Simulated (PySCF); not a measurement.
Frequency calculation, with input and output: SiF2

System: SiF2.
Method: RKS PBE0-D4/def2-TZVP, density fitting (PySCF 2.14.0).

The geometry comes from this level: PBE0-D4/def2-TZVP.

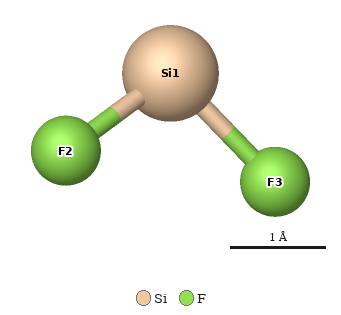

The structure as given in the input (ball-and-stick view, seen at a tilt; atoms are numbered from 1 in the order of the input). Bond lengths as drawn: F–Si 1.60 Å.

Input file
```python
import json, numpy as np
from pyscf import gto, scf, dft, mp, cc
EV, BOHR = 27.211386245988, 0.529177210903
mol = gto.M(atom="""
Si 0.631473 -1.420960 -0.225744
F -0.626419 -1.128640 0.721351
F -0.010024 -1.132255 -1.664378
""", basis="def2-tzvp", charge=0, spin=0, max_memory=7225, verbose=0)
def mean_field(mol, dm=None):
    mf = dft.RKS(mol, xc="pbe0").density_fit()
    mf.conv_tol = 1e-9; mf.grids.level = 4
    mf.kernel(dm0=dm)
    if not mf.converged: mf = mf.newton().run(mf.mo_coeff, mf.mo_occ)
    assert mf.converged
    return mf
def d4(mol):
    from pyscf.dispersion.dftd4 import DFTD4Dispersion
    real = gto.M(atom=[(mol.atom_pure_symbol(i), mol.atom_coord(i)) for i in range(3)], unit='B', charge=mol.charge, spin=None, basis='def2-svp', verbose=0)
    r = DFTD4Dispersion(real, xc="pbe0", atm=True).get_dispersion(grad=True); return r["energy"], r["gradient"]
def energy_and_gradient(mol, dm=None):
    mf = mean_field(mol, dm); e, g = d4(mol)
    return mf, (mf.e_tot + e) * EV, (mf.nuc_grad_method().kernel()[:3] + g) * EV / BOHR
out = {}
from pyscf.hessian import thermo
mf = mean_field(mol); n = mol.natm; h = mf.Hessian().kernel(); x0 = mol.atom_coords()
for i in range(n):
    for a in range(3):
        g = []
        for s in (1, -1):
            x = x0.copy(); x[i, a] += s * 0.005; g.append(d4(mol.set_geom_(x, unit='B', inplace=False))[1])
        h[i, :, a, :] += (g[0] - g[1]) / 0.01
for i in range(n): h[i, i] -= h[i].sum(0)  # translational sum rule: the analytic Hessian lacks the grid's response
w = thermo.harmonic_analysis(mol, h, imaginary_freq=False)['freq_wavenumber']; r = w[w > 0] * 1.239842e-4; T = [298.15, 498.15, 698.15, 898.15]
print("Vibrations: " + " ".join(f"{a:.2f}" for a in w) + f" cm⁻¹, zero-point energy {r.sum() / 2:.6f} eV")
A = [r.sum() / 2 + 8.617333e-5 * t * np.log(1 - np.exp(-r / 8.617333e-5 / t)).sum() for t in T]
out.update(energy=(mf.e_tot + d4(mol)[0]) * EV, converged=True, hessian=(h.transpose(0, 2, 1, 3).reshape(3 * n, -1) * EV / BOHR**2).round(5).tolist(), temperatures=T, free_energy=A)
out['s2'] = mf.spin_square()[0]; out['nelec'] = mol.nelec
print(f"Total energy {out['energy']:.6f} eV, <S^2> {out['s2']:.4f}")
json.dump(out, open("out.json", "w"), default=float)
```

Command:
```bash
OMP_NUM_THREADS=4 python run.py
```

Output
```
Vibrations: 339.59 855.62 870.40 cm⁻¹, zero-point energy 0.128051 eV
Total energy -13308.035342 eV, <S^2> 0.0000
```

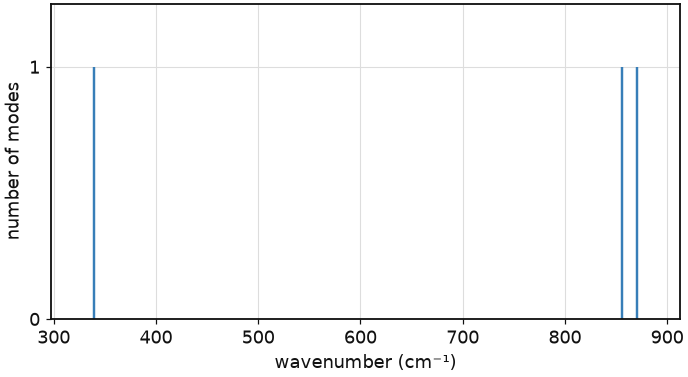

Harmonic vibrational wavenumbers from the force constants; neighbouring modes closer than 3 cm⁻¹ are counted in one stick. 3 modes from 340 to 870 cm⁻¹, none imaginary.

Results in brief

- outcome: converged
- total energy: −13308.0353 eV
- hardware: 4 threads of AMD EPYC, 23 GiB of memory available, shared host
- wall time: 16 s (CPU time 52 s)
- peak memory: 1.4 GiB
